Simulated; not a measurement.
# States layer by layer in three layers of 1T-PdTe₂

The density of states of three layers of 1T-PdTe₂, projected onto the atoms of each layer (r²SCAN-D4, 18 × 18 k-points in the plane). Symbols along the top name the layers, the dashed line is the Fermi level. The brightest or darkest 1 % of values share one colour.

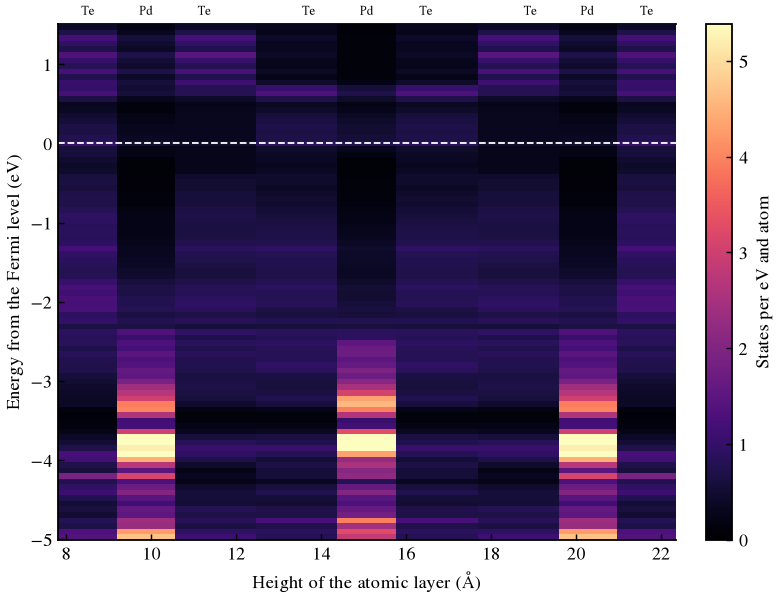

Within 1 eV of the Fermi level the Te layers at 8.5 and 21.7 Å have the most states, 0.71 per eV and atom, and the Pd layers at 9.9 and 20.3 Å the fewest, 0.26. Only some of the empty bands were computed, so the map stops below the last of them and may lack states near its top. Spin–orbit coupling is left out. Whether such a sheet can be made isn't tested here.

Run time: 1.8 min on 4 threads of Intel Xeon Platinum 8488C (Sapphire Rapids), shared host (SCF and DOS, r2SCAN-D4, Te2Pd, 9 atoms, k-mesh 18×18×1, cutoff 500 eV).
